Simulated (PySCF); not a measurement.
# CH4BF2OP: NMR shifts at several levels of theory, part 2 of 2

PySCF 2.14.0. Atoms count from 0. Earlier steps stand in the parts before.

## (9) Nuclear shieldings: KT2/pcSseg-2

Job settings and geometry (Å):

```
{"job": {"kind": "nmr", "xc": "KT2", "basis": "pcSseg-2", "pop": false}, "charge": 0, "multiplicity": 1}
F     -2.534876    -0.518808     0.529501
C     -1.360270     0.033616     0.841422
F     -1.221630     1.139866     0.091182
O     -0.378845    -0.875932     0.598938
B      0.688175    -0.839302    -0.250406
P      1.189845     0.558103    -1.453712
H     -1.360180     0.320488     1.906003
H      1.306065    -1.876329    -0.298871
H      1.128321     1.702272    -0.614811
H      2.592609     0.335674    -1.366304
```

With the program's defaults for keys left out, this is: GIAO KT2/pcSseg-2 NMR shielding, non-relativistic, gas phase.

The log of the run:

```text
coarse grid: 9536 points
cycle   1  E = -689.2559713884  dE =  7.981e-01  |g| = 1.090e+00  |ddm| = 2.086e+00
cycle   2  E = -688.7842289801  dE =  4.717e-01  |g| = 1.990e+00  |ddm| = 1.421e+00
cycle   3  E = -689.4349328496  dE = -6.507e-01  |g| = 1.722e-01  |ddm| = 1.016e+00
cycle   4  E = -689.4388497643  dE = -3.917e-03  |g| = 1.265e-01  |ddm| = 1.795e-01
cycle   5  E = -689.4416432892  dE = -2.794e-03  |g| = 2.622e-02  |ddm| = 6.738e-02
cycle   6  E = -689.4417767596  dE = -1.335e-04  |g| = 6.250e-03  |ddm| = 2.387e-02
cycle   7  E = -689.4417847835  dE = -8.024e-06  |g| = 1.990e-03  |ddm| = 6.096e-03
final grid: 90248 points
cycle   8  E = -689.4633218512  dE = -3.849e-04  |g| = 2.816e-02  |ddm| = 1.015e-01
cycle   9  E = -689.4630452106  dE =  2.766e-04  |g| = 4.949e-02  |ddm| = 3.333e-02
cycle  10  E = -689.4634235994  dE = -3.784e-04  |g| = 5.582e-03  |ddm| = 2.433e-02
cycle  11  E = -689.4634278650  dE = -4.266e-06  |g| = 2.721e-03  |ddm| = 3.902e-03
cycle  12  E = -689.4634291250  dE = -1.260e-06  |g| = 2.387e-04  |ddm| = 1.249e-03
cycle  13  E = -689.4634291338  dE = -8.744e-09  |g| = 1.240e-04  |ddm| = 3.368e-04
cycle  14  E = -689.4634291383  dE = -4.527e-09  |g| = 2.520e-05  |ddm| = 1.335e-04
cycle  15  E = -689.4634291384  dE = -1.210e-10  |g| = 7.579e-06  |ddm| = 1.972e-05
converged SCF energy = -689.4634291384

GIAO shielding tensors (ppm)
atom      isotropic    diamagn.    paramagn.     s11        s22        s33       span
  0 F      240.945     466.496    -225.551    156.350    246.227    320.258    163.908
  1 C       57.794     238.244    -180.450     36.781     62.656     73.945     37.164
  2 F      252.522     476.085    -223.563    180.607    269.040    307.919    127.313
  3 O       61.842     389.557    -327.715    -75.263     39.884    220.906    296.168
  4 B       44.597     195.214    -150.618    -32.675     63.488    102.977    135.651
  5 P      525.619     969.246    -443.627    458.169    515.819    602.870    144.701
  6 H       24.221      27.991      -3.770     21.889     22.344     28.429      6.540
  7 H       24.958      28.704      -3.746     22.015     23.739     29.121      7.106
  8 H       28.167      30.242      -2.075     23.214     27.833     33.455     10.241
  9 H       28.653      29.111      -0.458     24.330     26.234     35.395     11.065
```

Wall time 46 s (1 thread of Arm Neoverse V1, shared host); peak memory 0.86 GiB.

Key values: δ C1 124.5, F0 -110.4, O3 262.5, B4 53.7, H6 6.96, H7 6.22 ppm (means over like atoms).

## (10) NMR shieldings: KT3/pcSseg-2

The job, as its differences from that of step 9:

```diff
@@ -1,2 +1,2 @@
-{"job": {"kind": "nmr", "xc": "KT2", "basis": "pcSseg-2", "pop": false}, "charge": 0, "multiplicity": 1}
+{"job": {"kind": "nmr", "xc": "KT3", "basis": "pcSseg-2", "pop": false}, "charge": 0, "multiplicity": 1}
 F     -2.534876    -0.518808     0.529501
```

With the program's defaults for keys left out, this is: GIAO KT3/pcSseg-2 NMR shielding, non-relativistic, gas phase.

The log of the run:

```text
coarse grid: 9536 points
cycle   1  E = -688.5894775466  dE =  7.794e-01  |g| = 1.090e+00  |ddm| = 2.081e+00
cycle   2  E = -688.1289610651  dE =  4.605e-01  |g| = 1.970e+00  |ddm| = 1.424e+00
cycle   3  E = -688.7694239864  dE = -6.405e-01  |g| = 1.639e-01  |ddm| = 1.016e+00
cycle   4  E = -688.7728018870  dE = -3.378e-03  |g| = 1.238e-01  |ddm| = 1.705e-01
cycle   5  E = -688.7754869650  dE = -2.685e-03  |g| = 2.432e-02  |ddm| = 6.469e-02
cycle   6  E = -688.7756047777  dE = -1.178e-04  |g| = 5.883e-03  |ddm| = 2.301e-02
cycle   7  E = -688.7756120158  dE = -7.238e-06  |g| = 1.931e-03  |ddm| = 6.026e-03
final grid: 90248 points
cycle   8  E = -688.7951426888  dE = -3.730e-04  |g| = 2.844e-02  |ddm| = 8.605e-02
cycle   9  E = -688.7948369819  dE =  3.057e-04  |g| = 5.179e-02  |ddm| = 3.158e-02
cycle  10  E = -688.7952457180  dE = -4.087e-04  |g| = 5.403e-03  |ddm| = 2.291e-02
cycle  11  E = -688.7952503813  dE = -4.663e-06  |g| = 2.606e-03  |ddm| = 4.404e-03
cycle  12  E = -688.7952516194  dE = -1.238e-06  |g| = 2.369e-04  |ddm| = 1.427e-03
cycle  13  E = -688.7952516289  dE = -9.544e-09  |g| = 1.213e-04  |ddm| = 2.545e-04
cycle  14  E = -688.7952516318  dE = -2.908e-09  |g| = 1.771e-05  |ddm| = 8.020e-05
cycle  15  E = -688.7952516319  dE = -5.366e-11  |g| = 8.142e-06  |ddm| = 1.792e-05
converged SCF energy = -688.7952516319

GIAO shielding tensors (ppm)
atom      isotropic    diamagn.    paramagn.     s11        s22        s33       span
  0 F      246.606     467.580    -220.974    163.114    250.004    326.701    163.586
  1 C       58.448     237.993    -179.546     37.551     63.431     74.361     36.810
  2 F      257.710     477.114    -219.403    186.065    271.146    315.921    129.856
  3 O       71.640     391.373    -319.732    -59.121     51.599    222.443    281.563
  4 B       45.863     195.381    -149.518    -28.712     64.068    102.234    130.946
  5 P      525.393     969.053    -443.661    462.375    518.340    595.463    133.088
  6 H       24.459      28.083      -3.624     22.129     22.555     28.695      6.566
  7 H       25.256      29.117      -3.861     22.411     24.059     29.299      6.888
  8 H       28.461      30.914      -2.454     23.511     28.239     33.632     10.121
  9 H       28.924      29.466      -0.542     24.612     26.605     35.555     10.943
```

Wall time 47 s (1 thread of Arm Neoverse V1, shared host); peak memory 0.86 GiB.

Key values: δ C1 122.9, F0 -105.2, O3 252.2, B4 52.8, H6 6.89, H7 6.10 ppm (means over like atoms).

## (11) Shielding tensors: B97-D/pcSseg-2

The job, as its differences from that of step 10:

```diff
@@ -1,2 +1,2 @@
-{"job": {"kind": "nmr", "xc": "KT3", "basis": "pcSseg-2", "pop": false}, "charge": 0, "multiplicity": 1}
+{"job": {"kind": "nmr", "xc": "B97-D", "basis": "pcSseg-2", "pop": false}, "charge": 0, "multiplicity": 1}
 F     -2.534876    -0.518808     0.529501
```

Level: GIAO B97-D/pcSseg-2 NMR shielding, non-relativistic, gas phase.

The log of the run:

```text
coarse grid: 9536 points
cycle   1  E = -681.4686056778  dE =  7.460e-01  |g| = 1.030e+00  |ddm| = 2.141e+00
cycle   2  E = -681.0349485074  dE =  4.337e-01  |g| = 1.909e+00  |ddm| = 1.288e+00
cycle   3  E = -681.6272684696  dE = -5.923e-01  |g| = 1.734e-01  |ddm| = 9.162e-01
cycle   4  E = -681.6314450978  dE = -4.177e-03  |g| = 1.212e-01  |ddm| = 1.605e-01
cycle   5  E = -681.6338667455  dE = -2.422e-03  |g| = 2.075e-02  |ddm| = 5.764e-02
cycle   6  E = -681.6339519922  dE = -8.525e-05  |g| = 6.340e-03  |ddm| = 2.086e-02
cycle   7  E = -681.6339598667  dE = -7.875e-06  |g| = 1.806e-03  |ddm| = 5.918e-03
final grid: 90248 points
cycle   8  E = -681.6290915903  dE = -1.369e-04  |g| = 1.982e-02  |ddm| = 5.158e-02
cycle   9  E = -681.6289680787  dE =  1.235e-04  |g| = 3.466e-02  |ddm| = 2.219e-02
cycle  10  E = -681.6291456517  dE = -1.776e-04  |g| = 2.379e-03  |ddm| = 1.463e-02
cycle  11  E = -681.6291461600  dE = -5.083e-07  |g| = 1.653e-03  |ddm| = 2.007e-03
cycle  12  E = -681.6291466807  dE = -5.207e-07  |g| = 1.184e-04  |ddm| = 8.934e-04
cycle  13  E = -681.6291466835  dE = -2.781e-09  |g| = 5.156e-05  |ddm| = 1.383e-04
cycle  14  E = -681.6291466840  dE = -5.532e-10  |g| = 1.331e-05  |ddm| = 5.141e-05
converged SCF energy = -681.6291466840

GIAO shielding tensors (ppm)
atom      isotropic    diamagn.    paramagn.     s11        s22        s33       span
  0 F      250.565     467.338    -216.773    167.817    258.821    325.058    157.241
  1 C       53.375     238.211    -184.836     32.089     58.190     69.847     37.758
  2 F      261.057     476.580    -215.523    190.046    278.738    314.388    124.342
  3 O       72.280     394.026    -321.746    -58.388     49.886    225.342    283.730
  4 B       42.374     195.173    -152.799    -33.562     60.285    100.400    133.962
  5 P      500.455     968.157    -467.702    435.831    494.190    571.343    135.512
  6 H       24.454      28.008      -3.554     22.181     22.597     28.584      6.402
  7 H       25.266      29.405      -4.139     22.429     24.147     29.222      6.792
  8 H       28.469      30.773      -2.304     23.510     28.352     33.545     10.035
  9 H       28.941      29.486      -0.544     24.640     26.687     35.497     10.857
```

It took 44 s on 1 thread of Arm Neoverse V1, shared host; peak memory 0.86 GiB.

This run: δ C1 125.6, F0 -101.6, O3 252.9, B4 54.0, H6 6.94, H7 6.13 ppm (means over like atoms).

## (12) Shielding tensors: B3LYP/pcSseg-2

The job, as its differences from that of step 11:

```diff
@@ -1,2 +1,2 @@
-{"job": {"kind": "nmr", "xc": "B97-D", "basis": "pcSseg-2", "pop": false}, "charge": 0, "multiplicity": 1}
+{"job": {"kind": "nmr", "xc": "B3LYP", "basis": "pcSseg-2", "pop": false}, "charge": 0, "multiplicity": 1}
 F     -2.534876    -0.518808     0.529501
```

With the program's defaults for keys left out, this is: GIAO B3LYP/pcSseg-2 NMR shielding, non-relativistic, gas phase.

The log of the run:

```text
coarse grid: 9536 points
cycle   1  E = -681.7108294776  dE =  7.820e-01  |g| = 9.484e-01  |ddm| = 2.105e+00
cycle   2  E = -681.5185795143  dE =  1.922e-01  |g| = 1.464e+00  |ddm| = 9.781e-01
cycle   3  E = -681.8500345332  dE = -3.315e-01  |g| = 8.572e-02  |ddm| = 6.132e-01
cycle   4  E = -681.8506904721  dE = -6.559e-04  |g| = 7.029e-02  |ddm| = 8.148e-02
cycle   5  E = -681.8515277628  dE = -8.373e-04  |g| = 1.065e-02  |ddm| = 3.291e-02
cycle   6  E = -681.8515453654  dE = -1.760e-05  |g| = 3.594e-03  |ddm| = 8.707e-03
cycle   7  E = -681.8515475478  dE = -2.182e-06  |g| = 4.179e-04  |ddm| = 2.422e-03
final grid: 90248 points
cycle   8  E = -681.8500621888  dE = -7.438e-05  |g| = 4.504e-03  |ddm| = 3.131e-02
cycle   9  E = -681.8500587199  dE =  3.469e-06  |g| = 6.644e-03  |ddm| = 4.259e-03
cycle  10  E = -681.8500650701  dE = -6.350e-06  |g| = 5.473e-04  |ddm| = 2.556e-03
cycle  11  E = -681.8500650944  dE = -2.433e-08  |g| = 4.040e-04  |ddm| = 4.896e-04
cycle  12  E = -681.8500651229  dE = -2.845e-08  |g| = 6.021e-05  |ddm| = 2.010e-04
cycle  13  E = -681.8500651234  dE = -5.627e-10  |g| = 1.855e-05  |ddm| = 4.923e-05
converged SCF energy = -681.8500651234

GIAO shielding tensors (ppm)
atom      isotropic    diamagn.    paramagn.     s11        s22        s33       span
  0 F      254.982     466.964    -211.982    167.433    263.889    333.623    166.190
  1 C       53.751     235.073    -181.322     34.360     57.963     68.930     34.571
  2 F      266.171     475.571    -209.400    191.101    285.407    322.006    130.905
  3 O       70.899     392.923    -322.024    -64.930     48.691    228.935    293.866
  4 B       36.630     193.247    -156.617    -46.105     55.703    100.292    146.396
  5 P      492.827     966.790    -473.962    427.763    483.847    566.873    139.110
  6 H       24.615      28.048      -3.433     22.303     22.713     28.830      6.528
  7 H       25.238      29.380      -4.142     22.394     24.119     29.199      6.805
  8 H       28.506      30.449      -1.943     23.487     28.395     33.636     10.149
  9 H       28.940      29.425      -0.484     24.609     26.628     35.584     10.975
```

Run time: 35 s. Hardware: 1 thread of Arm Neoverse V1, shared host; peak memory 1.2 GiB.

This run: δ C1 125.4, F0 -90.8, O3 255.0, B4 59.8, H6 6.77, H7 6.15 ppm (means over like atoms).

## (13) Comparing the runs: NMR shifts

Shifts (ppm) of some atoms, chosen among heavy atoms and hydrogens apart, means over like atoms, with basis size and wall time:

```
           run     C1    H6    H7      F0     O3    B4      P5  functions  time
   HF/pcSseg-2  107.9  6.08  5.77   -59.9  196.4  58.8  -195.3        279  20 s
  LDA/pcSseg-2  132.6  7.11  6.54  -105.8  287.3  60.9  -230.1        279  36 s
  PBE/pcSseg-2  129.0  7.01  6.38  -104.2  273.0  57.2  -218.1        279  44 s
 BLYP/pcSseg-2  129.3  7.03  6.23  -102.6  271.5  58.1  -208.1        279  44 s
 BP86/pcSseg-2  128.6  7.01  6.33  -105.1  268.9  56.7  -215.6        279  43 s
 OPBE/pcSseg-2  124.7  6.91  6.36  -102.2  256.4  53.4  -217.0        279  45 s
  KT2/pcSseg-2  124.5  6.96  6.22  -110.4  262.5  53.7  -212.5        279  46 s
  KT3/pcSseg-2  122.9  6.89  6.10  -105.2  252.2  52.8  -203.8        279  47 s
B97-D/pcSseg-2  125.6  6.94  6.13  -101.6  252.9  54.0  -205.9        279  44 s
B3LYP/pcSseg-2  125.4  6.77  6.15   -90.8  255.0  59.8  -209.5        279  35 s
```

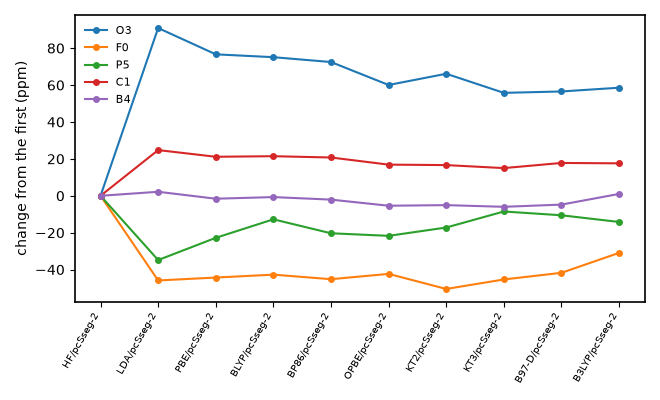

How five of the tabulated atoms move from run to run.

## (14) Summary of results

The summary covers parts 1 to 2.

| quantity | value |
| --- | --- |
| point group | C1 |
| rotational constants (main isotopes) | 6.12, 1.66, 1.41 GHz |
| ¹³C shifts against TMS (HF/pcSseg-2) | 107.9 ppm |
| ¹H shifts against TMS (HF/pcSseg-2, means over atoms taken as alike) | 6.08, 5.77, 2.51 ppm |
| ¹⁹F shifts against CFCl3 (HF/pcSseg-2, means over atoms taken as alike) | -59.9 ppm |
| ¹⁷O shifts against H2O (HF/pcSseg-2) | 196.4 ppm |
| ¹¹B shifts against BF3·OEt2 (HF/pcSseg-2) | 58.8 ppm |
| ³¹P shifts against H3PO4 (HF/pcSseg-2) | -195.3 ppm |
| range of the shift of O3 | 196.4 to 287.3 ppm |

What this shows: Single values in the summary come from the first sound run of each kind (HF/pcSseg-2), which need not be the best level. The start of the PBE0/def2-SVP relaxation was shaken at random by about 0.01 Å, so part of the energy gained, and of the first lengths quoted, undoes that. The optimisation took 6 steps and gained 0.121 eV; among the close pairs (by a distance rule), O3–B4 changed most, from 1.322 to 1.364 Å. No frequency check was run at this level, so the end point may be a saddle. The most deshielded hydrogen is H6 (hydrogen on an sp3 CH bonded to 2 F and O), at 6.08 ppm: its carbon carries F and O, an electronegative neighbour. At HF/pcSseg-2: Shielding is most anisotropic at O3 (span 260 ppm, paramagnetic term -265 ppm). In ppm, O3 moves most: its shift spreads over 90.9 ppm, from 196.4 (HF/pcSseg-2) to 287.3 (LDA/pcSseg-2).
